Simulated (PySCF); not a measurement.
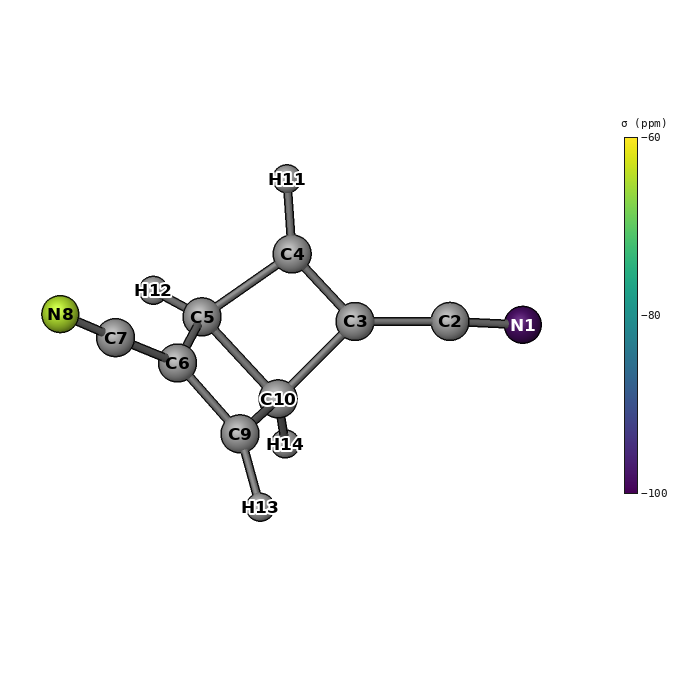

Atoms are coloured by their isotropic NMR shieldings (N only, the others grey). Geometry: a frame of a GFN2-xTB molecular-dynamics simulation, not a minimum. Level of theory: GIAO PBE0/pcSseg-1 NMR shielding, non-relativistic, gas phase (PySCF 2.14.0).

Give the isotropic NMR shieldings of the N atoms atom by atom.

```
atom  σ (ppm)
  N1    −98.5
  N8    −64.7
```

The PBE0/pcSseg-1 NMR shielding run behind this (14 atoms in its input) took 68 s of wall time on one thread (processor not recorded).
